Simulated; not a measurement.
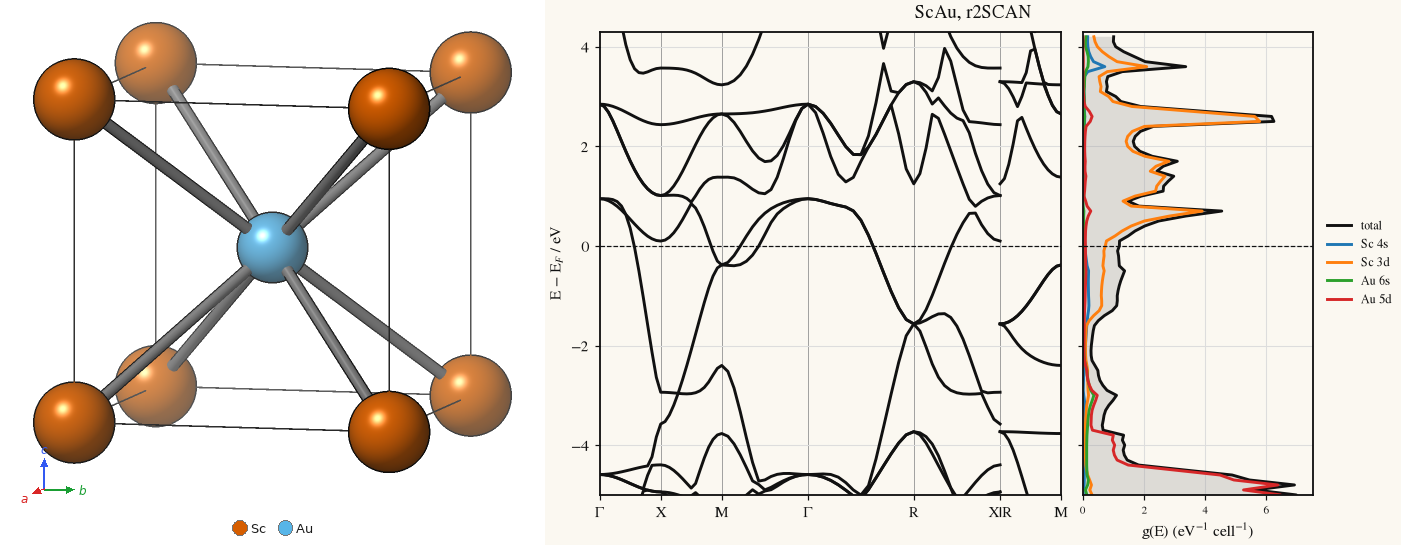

Band structure and density of states, beside the structure. Energies are counted from the Fermi level. The partial curves are projected on Löwdin-orthogonalised atomic shells.

System: ScAu, space group Pm-3m, 2 atoms in the cell.

```cif
data_structure
_symmetry_space_group_name_H-M 'P 1'
_symmetry_Int_Tables_number 1
_cell_length_a 3.4062
_cell_length_b 3.4062
_cell_length_c 3.4062
_cell_angle_alpha 90.000
_cell_angle_beta 90.000
_cell_angle_gamma 90.000
_cell_volume 39.52
loop_
_atom_site_label
_atom_site_type_symbol
_atom_site_fract_x
_atom_site_fract_y
_atom_site_fract_z
_atom_site_occupancy
Sc1 Sc 0.00000 0.00000 0.00000 1
Au1 Au 0.50000 0.50000 0.50000 1
```

Method: DFT r2SCAN, scalar-relativistic, plane waves, PAW, no spin polarisation, 16×16×16 k mesh, 500 eV cutoff, Gaussian smearing of 0.1 eV.

Metal, semiconductor or insulator?

Answer. A metal: 2 bands cross the Fermi level along this path.

Which levels at R lie nearest to the Fermi level?

Answer. At R the nearest levels lie 1.57 eV below and 1.25 eV above the Fermi level.

What is the density of states at the Fermi level?

Answer. The density of states at the Fermi level is about 1.2 per eV and cell (mean within 0.25 eV), or 0.62 per atom.

The structure is an invented one, so it need not be a known or stable phase. Spin-orbit coupling is left out, which matters for Au.

The r2SCAN single point behind this (2 atoms in its input) took 39 s of wall time on one thread of Arm Neoverse V2, with a peak memory of 0.5 GiB. Launch command: `dft run input.yaml --threads 1 --pin off --max-ram 2560MiB --backend cpu --events-out ev --progress --plain --runs-dir out`. The host was shared with other jobs. The program was a development build.
